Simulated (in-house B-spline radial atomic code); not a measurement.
Zn¹⁰⁺ (Z = 30, 20 electrons); electrons: [Ar] 3d2 (open shells shared over both j by 2j + 1). Method: Dirac-Hartree-Fock, average of configuration, Fermi nucleus, basis-set limit; computed with an in-house B-spline radial code. One electron is taken from each of the shells shown in turn, and the ion is relaxed; bars are coloured by l. Wanted, and plotted below: the relaxation energy, Koopmans' value −ε less the difference of self-consistent energies.

Among the shells shown the largest bar is that of 1s. 1s: −ε = 10.01 keV, relaxed 9981 eV, relaxation 33.7 eV; 2s: −ε = 1519 eV, relaxed 1508 eV, relaxation 10.5 eV; 2p1/2: −ε = 1366 eV, relaxed 1354 eV, relaxation 12.3 eV; 2p3/2: −ε = 1342 eV, relaxed 1330 eV, relaxation 12.0 eV; 3s: −ε = 404.9 eV, relaxed 403.5 eV, relaxation 1.45 eV; 3p1/2: −ε = 350.7 eV, relaxed 349.1 eV, relaxation 1.53 eV; 3p3/2: −ε = 346.6 eV, relaxed 345.1 eV, relaxation 1.48 eV.

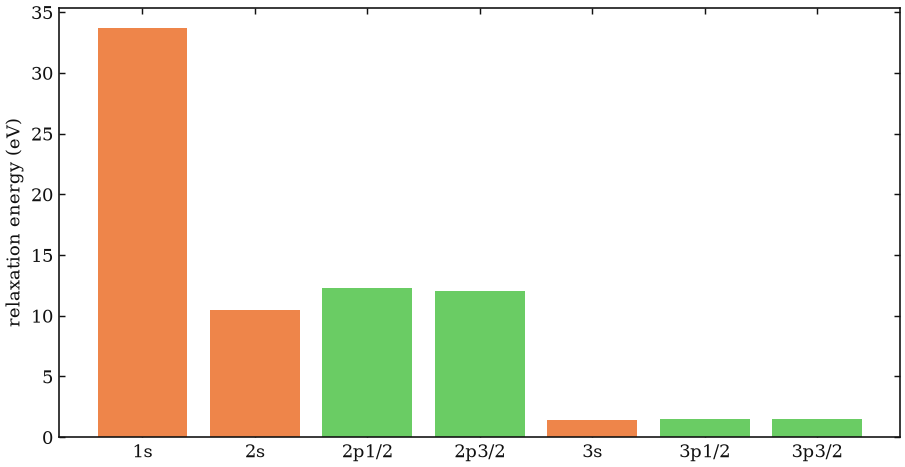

Run times: 8 timed runs behind this took 0.57 to 0.92 s of wall time each (median 0.63 s), on one thread (processor not recorded).
